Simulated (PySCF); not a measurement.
# C₃H₇BSi: core binding energies at several levels of theory, part 3 of 4

PySCF 2.14.0. Atoms count from 0.

### 8 X-ray photoelectron lines: SCAN, X2C

The job: settings as JSON, then the geometry in Å.

```
{"job": {"kind": "xps", "basis": "pcX-1"}, "charge": 0, "multiplicity": 1}
B      1.671097    -0.266574     0.661186
C      0.722804    -0.110332    -0.502267
Si    -0.654696    -1.086839     0.525239
C     -0.618805     0.503001    -0.382601
C     -1.253831     1.572437    -0.850916
H      1.432818     0.270318     1.721661
H      2.661461    -0.948398     0.534646
H      0.970826    -0.577362    -1.467761
H     -1.176951    -2.293481    -0.161271
H     -0.666193    -1.156634     2.003592
H     -2.307257     1.753847    -0.622159
H     -0.737928     2.312849    -1.473054
```

Method: delta-SCF UKS SCAN, pcX-1 on the ionised atom, pcseg-1 elsewhere, spin-free X2C.

What it wrote:

```text
ground state, core basis on atom 0 (B), 119 functions
  cycle   1  E = -433.18891998  |g| = 4.68e-01
  cycle   2  E = -433.04346177  |g| = 7.96e-01
  cycle   3  E = -433.25611197  |g| = 1.27e-01
  cycle   4  E = -433.25990163  |g| = 6.50e-02
  cycle   5  E = -433.26095715  |g| = 2.37e-02
  cycle   6  E = -433.26112831  |g| = 7.02e-03
  cycle   7  E = -433.26114387  |g| = 1.42e-03
  cycle   8  E = -433.26114528  |g| = 4.85e-04
  E(ground) = -433.29955811 Eh
hole in B 1s of atom 0
  cycle   1  E = -425.67830543  |g| = 1.16e+00
  cycle   2  E = -424.27625042  |g| = 1.77e+00
  cycle   3  E = -425.91513264  |g| = 5.30e-01
  cycle   4  E = -426.07176785  |g| = 2.34e-01
  cycle   5  E = -426.10456467  |g| = 6.76e-02
  cycle   6  E = -426.10741503  |g| = 3.18e-02
  cycle   7  E = -426.10807898  |g| = 2.02e-02
  cycle   8  E = -426.10846101  |g| = 1.25e-02
  cycle   9  E = -426.10870006  |g| = 7.10e-03
  cycle  10  E = -426.10883230  |g| = 4.12e-03
  cycle  11  E = -426.10885221  |g| = 2.09e-03
  cycle  12  E = -426.10885974  |g| = 1.02e-03
  cycle  13  E = -426.10886337  |g| = 7.56e-04
  cycle  14  E = -426.10886601  |g| = 5.69e-04
  cycle  15  E = -426.10886963  |g| = 2.80e-04
  E(ion) = -426.14791701 Eh   <S^2> = 0.8838   hole on atom = 1.000   binding energy = 194.606 eV
ground state, core basis on atom 1 (C), 119 functions
  cycle   1  E = -433.26210714  |g| = 3.19e-02
  cycle   2  E = -433.26170819  |g| = 4.74e-02
  cycle   3  E = -433.26227403  |g| = 9.71e-03
  cycle   4  E = -433.26228705  |g| = 7.19e-03
  cycle   5  E = -433.26230252  |g| = 1.19e-03
  cycle   6  E = -433.26230233  |g| = 2.64e-04
  E(ground) = -433.29960228 Eh
hole in C 1s of atom 1
  cycle   1  E = -422.00607313  |g| = 1.52e+00
  cycle   2  E = -420.88563816  |g| = 2.05e+00
  cycle   3  E = -422.45620412  |g| = 5.20e-01
  cycle   4  E = -422.50283395  |g| = 4.03e-01
  cycle   5  E = -422.59219830  |g| = 8.82e-02
  cycle   6  E = -422.59592080  |g| = 1.44e-02
  cycle   7  E = -422.59604007  |g| = 5.56e-03
  cycle   8  E = -422.59605952  |g| = 2.73e-03
  cycle   9  E = -422.59606446  |g| = 1.36e-03
  cycle  10  E = -422.59606666  |g| = 5.63e-04
  cycle  11  E = -422.59606757  |g| = 3.56e-04
  E(ion) = -422.63222897 Eh   <S^2> = 0.7747   hole on atom = 1.000   binding energy = 290.274 eV
ground state, core basis on atom 2 (Si), 131 functions
  cycle   1  E = -433.35967636  |g| = 1.82e-01
  cycle   2  E = -433.35883058  |g| = 6.85e-02
  cycle   3  E = -433.35705436  |g| = 1.01e-01
  cycle   4  E = -433.36002762  |g| = 1.69e-02
  cycle   5  E = -433.36008607  |g| = 6.91e-03
  cycle   6  E = -433.36010005  |g| = 6.60e-04
  cycle   7  E = -433.36010090  |g| = 1.63e-04
  E(ground) = -433.35511171 Eh
hole in Si 1s of atom 2
  cycle   1  E = -364.40426698  |g| = 4.35e+00
  cycle   2  E = -364.12267607  |g| = 2.27e+00
  cycle   3  E = -364.53347914  |g| = 1.14e+00
  cycle   4  E = -365.34389986  |g| = 4.45e-01
  cycle   5  E = -365.45351574  |g| = 2.00e-01
  cycle   6  E = -365.46852882  |g| = 1.16e-01
  cycle   7  E = -365.47591013  |g| = 3.22e-02
  cycle   8  E = -365.47653003  |g| = 4.73e-03
  cycle   9  E = -365.47654241  |g| = 2.18e-03
  cycle  10  E = -365.47654621  |g| = 8.39e-04
  cycle  11  E = -365.47654775  |g| = 5.18e-04
  cycle  12  E = -365.47654813  |g| = 3.64e-04
  E(ion) = -365.48032831 Eh   <S^2> = 0.7537   hole on atom = 1.000   binding energy = 1846.967 eV
hole in Si 2p of atom 2
  cycle   1  E = -429.05901801  |g| = 1.23e+00
  cycle   2  E = -428.60564612  |g| = 1.31e+00
  cycle   3  E = -429.21503243  |g| = 5.05e-01
  cycle   4  E = -429.38149959  |g| = 1.51e-01
  cycle   5  E = -429.39108370  |g| = 7.91e-02
  cycle   6  E = -429.39404513  |g| = 4.01e-02
  cycle   7  E = -429.39497522  |g| = 5.95e-03
  cycle   8  E = -429.39499886  |g| = 2.26e-03
  cycle   9  E = -429.39500405  |g| = 1.09e-03
  cycle  10  E = -429.39500724  |g| = 7.12e-04
  cycle  11  E = -429.39500751  |g| = 4.71e-04
  E(ion) = -429.40209684 Eh   <S^2> = 0.7553   hole on atom = 1.002   binding energy = 107.567 eV
  2p3/2 = 107.310 eV   2p1/2 = 107.933 eV
ground state, core basis on atom 3 (C), 119 functions
  cycle   1  E = -433.26232648  |g| = 4.75e-02
  cycle   2  E = -433.26136708  |g| = 7.33e-02
  cycle   3  E = -433.26282543  |g| = 1.84e-02
  cycle   4  E = -433.26291493  |g| = 6.18e-03
  cycle   5  E = -433.26292634  |g| = 2.02e-03
  cycle   6  E = -433.26292692  |g| = 4.62e-04
  E(ground) = -433.30017403 Eh
hole in C 1s of atom 3
  cycle   1  E = -421.99734827  |g| = 1.52e+00
  cycle   2  E = -420.86342231  |g| = 2.08e+00
  cycle   3  E = -422.46186803  |g| = 5.14e-01
  cycle   4  E = -422.52826196  |g| = 3.29e-01
  cycle   5  E = -422.58408841  |g| = 1.04e-01
  cycle   6  E = -422.59027252  |g| = 2.11e-02
  cycle   7  E = -422.59062699  |g| = 8.09e-03
  cycle   8  E = -422.59074804  |g| = 5.31e-03
  cycle   9  E = -422.59081219  |g| = 3.98e-03
  cycle  10  E = -422.59086230  |g| = 3.18e-03
  cycle  11  E = -422.59089013  |g| = 1.72e-03
  cycle  12  E = -422.59090228  |g| = 7.91e-04
  cycle  13  E = -422.59090390  |g| = 2.72e-04
  E(ion) = -422.62723373 Eh   <S^2> = 0.8282   hole on atom = 1.000   binding energy = 290.425 eV
ground state, core basis on atom 4 (C), 119 functions
  cycle   1  E = -433.26252281  |g| = 5.65e-02
  cycle   2  E = -433.25896948  |g| = 1.27e-01
  cycle   3  E = -433.26328920  |g| = 9.02e-03
  cycle   4  E = -433.26330489  |g| = 5.88e-03
  cycle   5  E = -433.26331241  |g| = 1.38e-03
  cycle   6  E = -433.26331690  |g| = 3.50e-04
  E(ground) = -433.30019102 Eh
hole in C 1s of atom 4
  cycle   1  E = -422.00743238  |g| = 1.50e+00
  cycle   2  E = -420.83477800  |g| = 2.00e+00
  cycle   3  E = -422.43528710  |g| = 5.17e-01
  cycle   4  E = -422.51064069  |g| = 3.79e-01
  cycle   5  E = -422.59103676  |g| = 9.67e-02
  cycle   6  E = -422.59513176  |g| = 2.83e-02
  cycle   7  E = -422.59560067  |g| = 1.02e-02
  cycle   8  E = -422.59566388  |g| = 5.69e-03
  cycle   9  E = -422.59569294  |g| = 2.03e-03
  cycle  10  E = -422.59570189  |g| = 1.22e-03
  cycle  11  E = -422.59570329  |g| = 4.13e-04
  E(ion) = -422.63231198 Eh   <S^2> = 0.7847   hole on atom = 1.000   binding energy = 290.288 eV
```

It took 34 s on 1 thread of Arm Neoverse V1, shared host; peak memory 0.56 GiB.

The holes in one table. −ε is the ground-state orbital energy:

```
       hole  stands for                                       environment  ΔSCF (eV; 2p as the shell's mean)  −ε (eV)   ⟨S²⟩
  B1s on B0          B0                            boron bonded to C, 2 H                  194.61 (doubtful)    179.4  0.884
  C1s on C1          C1                        three-membered-ring carbon                             290.27    273.9  0.775
Si1s on Si2         Si2  silicon bonded to 2 C, 2 H, in a 3-membered ring                            1846.97   1794.2  0.754
Si2p on Si2         Si2  silicon bonded to 2 C, 2 H, in a 3-membered ring                             107.52     97.1  0.755
  C1s on C3          C3                   fully substituted alkene carbon                             290.43    274.2  0.828
  C1s on C4          C4                              terminal =CH2 carbon                             290.29    273.9  0.785
```

Doubtful: the ion did not converge, its hole moved, or its ⟨S²⟩ is well above 0.75.

With the spin-orbit splitting: Si2 2p3/2 107.31, 2p1/2 107.93 eV. The table gives each 2p level as the mean over the whole 2p shell (two parts 2p3/2, one part 2p1/2), which differs a little from the single hole in the log.

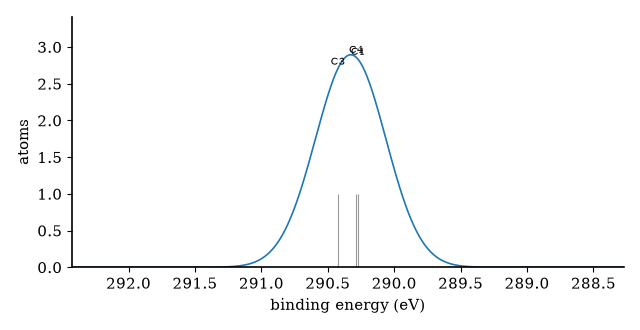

The C1s photoelectron lines, weighted by the number of atoms. Lines are broadened to a width of 0.60 eV (Gaussian).

### 9 Core-electron binding energies: SCAN, X2C

Same as in step 8 but for these lines:

```diff
@@ -1,2 +1,2 @@
-{"job": {"kind": "xps", "basis": "pcX-1"}, "charge": 0, "multiplicity": 1}
+{"job": {"kind": "xps", "basis": "def2-TZVP"}, "charge": 0, "multiplicity": 1}
 B      1.671097    -0.266574     0.661186
```

With the program's defaults for keys left out, this is: delta-SCF UKS SCAN, def2-TZVP on the ionised atom, pcseg-1 elsewhere, spin-free X2C.

What it wrote:

```text
ground state, core basis on atom 0 (B), 126 functions
  cycle   1  E = -433.19979276  |g| = 4.74e-01
  cycle   2  E = -433.04713138  |g| = 8.12e-01
  cycle   3  E = -433.26861157  |g| = 1.31e-01
  cycle   4  E = -433.27271643  |g| = 6.72e-02
  cycle   5  E = -433.27383339  |g| = 2.47e-02
  cycle   6  E = -433.27402623  |g| = 7.12e-03
  cycle   7  E = -433.27404107  |g| = 1.40e-03
  cycle   8  E = -433.27404020  |g| = 5.11e-04
  cycle   9  E = -433.27404145  |g| = 1.32e-04
  E(ground) = -433.31240020 Eh
hole in B 1s of atom 0
  cycle   1  E = -425.68780457  |g| = 1.14e+00
  cycle   2  E = -424.33390672  |g| = 1.64e+00
  cycle   3  E = -425.86286670  |g| = 5.91e-01
  cycle   4  E = -426.08429494  |g| = 1.82e-01
  cycle   5  E = -426.10137339  |g| = 7.92e-02
  cycle   6  E = -426.10575757  |g| = 2.28e-02
  cycle   7  E = -426.10625584  |g| = 1.45e-02
  cycle   8  E = -426.10653993  |g| = 1.27e-02
  cycle   9  E = -426.10681945  |g| = 7.05e-03
  cycle  10  E = -426.10700558  |g| = 4.71e-03
  cycle  11  E = -426.10702369  |g| = 2.22e-03
  cycle  12  E = -426.10703023  |g| = 1.38e-03
  cycle  13  E = -426.10703509  |g| = 7.95e-04
  cycle  14  E = -426.10703756  |g| = 6.35e-04
  cycle  15  E = -426.10704218  |g| = 4.32e-04
  E(ion) = -426.14652196 Eh   <S^2> = 0.8765   hole on atom = 1.000   binding energy = 194.993 eV
ground state, core basis on atom 1 (C), 126 functions
  cycle   1  E = -433.28295151  |g| = 2.06e-02
  cycle   2  E = -433.28281293  |g| = 2.93e-02
  cycle   3  E = -433.28306626  |g| = 4.15e-03
  cycle   4  E = -433.28306859  |g| = 2.44e-03
  cycle   5  E = -433.28307043  |g| = 9.47e-04
  cycle   6  E = -433.28306937  |g| = 2.76e-04
  E(ground) = -433.32082472 Eh
hole in C 1s of atom 1
  cycle   1  E = -422.02493779  |g| = 1.48e+00
  cycle   2  E = -420.91586036  |g| = 1.93e+00
  cycle   3  E = -422.42051268  |g| = 5.81e-01
  cycle   4  E = -422.51294589  |g| = 3.93e-01
  cycle   5  E = -422.59699940  |g| = 9.35e-02
  cycle   6  E = -422.60135508  |g| = 1.60e-02
  cycle   7  E = -422.60151282  |g| = 5.40e-03
  cycle   8  E = -422.60153241  |g| = 2.77e-03
  cycle   9  E = -422.60153889  |g| = 1.50e-03
  cycle  10  E = -422.60154144  |g| = 6.14e-04
  cycle  11  E = -422.60154181  |g| = 3.57e-04
  E(ion) = -422.63779875 Eh   <S^2> = 0.7736   hole on atom = 1.000   binding energy = 290.700 eV
ground state, core basis on atom 2 (Si), 128 functions
  cycle   1  E = -433.30926360  |g| = 4.43e-02
  cycle   2  E = -433.30885851  |g| = 5.09e-02
  cycle   3  E = -433.30932890  |g| = 2.57e-02
  cycle   4  E = -433.30950996  |g| = 3.58e-03
  cycle   5  E = -433.30951519  |g| = 6.59e-04
  cycle   6  E = -433.30951461  |g| = 2.96e-04
  E(ground) = -433.30548165 Eh
hole in Si 1s of atom 2
  cycle   1  E = -364.33473749  |g| = 2.95e+00
  cycle   2  E = -363.86530865  |g| = 1.96e+00
  cycle   3  E = -364.45070082  |g| = 1.05e+00
  cycle   4  E = -365.22818506  |g| = 3.04e-01
  cycle   5  E = -365.26460624  |g| = 1.98e-01
  cycle   6  E = -365.28364238  |g| = 8.26e-02
  cycle   7  E = -365.28753805  |g| = 1.80e-02
  cycle   8  E = -365.28772616  |g| = 4.13e-03
  cycle   9  E = -365.28773719  |g| = 1.94e-03
  cycle  10  E = -365.28774127  |g| = 9.33e-04
  cycle  11  E = -365.28774386  |g| = 5.83e-04
  cycle  12  E = -365.28774629  |g| = 3.53e-04
  E(ion) = -365.29208355 Eh   <S^2> = 0.7544   hole on atom = 1.000   binding energy = 1850.739 eV
hole in Si 2p of atom 2
  cycle   1  E = -429.00810784  |g| = 1.19e+00
  cycle   2  E = -428.44915035  |g| = 1.31e+00
  cycle   3  E = -429.12963026  |g| = 5.44e-01
  cycle   4  E = -429.32608433  |g| = 1.54e-01
  cycle   5  E = -429.33606092  |g| = 8.27e-02
  cycle   6  E = -429.33919355  |g| = 4.41e-02
  cycle   7  E = -429.34033403  |g| = 6.38e-03
  cycle   8  E = -429.34036329  |g| = 2.46e-03
  cycle   9  E = -429.34037069  |g| = 1.20e-03
  cycle  10  E = -429.34037427  |g| = 7.67e-04
  cycle  11  E = -429.34037598  |g| = 3.43e-04
  E(ion) = -429.34924585 Eh   <S^2> = 0.7559   hole on atom = 1.003   binding energy = 107.655 eV
  2p3/2 = 107.408 eV   2p1/2 = 108.020 eV
ground state, core basis on atom 3 (C), 126 functions
  cycle   1  E = -433.28410339  |g| = 2.21e-02
  cycle   2  E = -433.28401601  |g| = 2.72e-02
  cycle   3  E = -433.28421560  |g| = 9.94e-03
  cycle   4  E = -433.28424059  |g| = 3.21e-03
  cycle   5  E = -433.28424426  |g| = 7.40e-04
  cycle   6  E = -433.28424634  |g| = 2.80e-04
  E(ground) = -433.32203104 Eh
hole in C 1s of atom 3
  cycle   1  E = -422.01701821  |g| = 1.48e+00
  cycle   2  E = -420.89715287  |g| = 1.94e+00
  cycle   3  E = -422.42582121  |g| = 5.80e-01
  cycle   4  E = -422.54008230  |g| = 3.11e-01
  cycle   5  E = -422.58800025  |g| = 1.16e-01
  cycle   6  E = -422.59601558  |g| = 2.52e-02
  cycle   7  E = -422.59651114  |g| = 8.57e-03
  cycle   8  E = -422.59667839  |g| = 5.85e-03
  cycle   9  E = -422.59678021  |g| = 4.57e-03
  cycle  10  E = -422.59684739  |g| = 3.82e-03
  cycle  11  E = -422.59688197  |g| = 2.01e-03
  cycle  12  E = -422.59689394  |g| = 9.22e-04
  cycle  13  E = -422.59689575  |g| = 3.19e-04
  E(ion) = -422.63325702 Eh   <S^2> = 0.8318   hole on atom = 1.000   binding energy = 290.856 eV
ground state, core basis on atom 4 (C), 126 functions
  cycle   1  E = -433.28170649  |g| = 2.71e-02
  cycle   2  E = -433.28090118  |g| = 6.09e-02
  cycle   3  E = -433.28190985  |g| = 5.12e-03
  cycle   4  E = -433.28191071  |g| = 4.20e-03
  cycle   5  E = -433.28191557  |g| = 8.37e-04
  cycle   6  E = -433.28191513  |g| = 2.36e-04
  E(ground) = -433.31926512 Eh
hole in C 1s of atom 4
  cycle   1  E = -422.02544878  |g| = 1.47e+00
  cycle   2  E = -420.84984479  |g| = 1.87e+00
  cycle   3  E = -422.40111027  |g| = 5.66e-01
  cycle   4  E = -422.53211493  |g| = 3.41e-01
  cycle   5  E = -422.59370897  |g| = 1.14e-01
  cycle   6  E = -422.59969676  |g| = 2.89e-02
  cycle   7  E = -422.60018636  |g| = 1.13e-02
  cycle   8  E = -422.60026650  |g| = 6.05e-03
  cycle   9  E = -422.60030229  |g| = 2.19e-03
  cycle  10  E = -422.60031221  |g| = 1.45e-03
  cycle  11  E = -422.60031557  |g| = 5.04e-04
  cycle  12  E = -422.60031615  |g| = 1.79e-04
  E(ion) = -422.63703402 Eh   <S^2> = 0.7841   hole on atom = 1.000   binding energy = 290.678 eV
```

Run time: 38 s. Hardware: 1 thread of Arm Neoverse V1, shared host; peak memory 0.56 GiB.

The holes in one table. −ε is the ground-state orbital energy:

```
       hole  stands for                                       environment  ΔSCF (eV; 2p as the shell's mean)  −ε (eV)   ⟨S²⟩
  B1s on B0          B0                            boron bonded to C, 2 H                  194.99 (doubtful)    179.5  0.876
  C1s on C1          C1                        three-membered-ring carbon                             290.70    274.0  0.774
Si1s on Si2         Si2  silicon bonded to 2 C, 2 H, in a 3-membered ring                            1850.74   1795.1  0.754
Si2p on Si2         Si2  silicon bonded to 2 C, 2 H, in a 3-membered ring                             107.61     97.1  0.756
  C1s on C3          C3                   fully substituted alkene carbon                             290.86    274.2  0.832
  C1s on C4          C4                              terminal =CH2 carbon                             290.68    273.9  0.784
```

Doubtful: the ion did not converge, its hole moved, or its ⟨S²⟩ is well above 0.75. Rows just under that mark are hardly safer.

With the spin-orbit splitting: Si2 2p3/2 107.41, 2p1/2 108.02 eV. The table gives each 2p level as the mean over the whole 2p shell (two parts 2p3/2, one part 2p1/2), which differs a little from the single hole in the log.

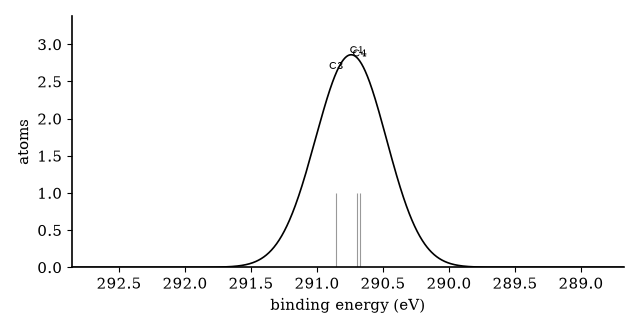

The C1s photoelectron lines, weighted by the number of atoms. Lines are broadened to a width of 0.60 eV (Gaussian).

[end of part 3 of 4]
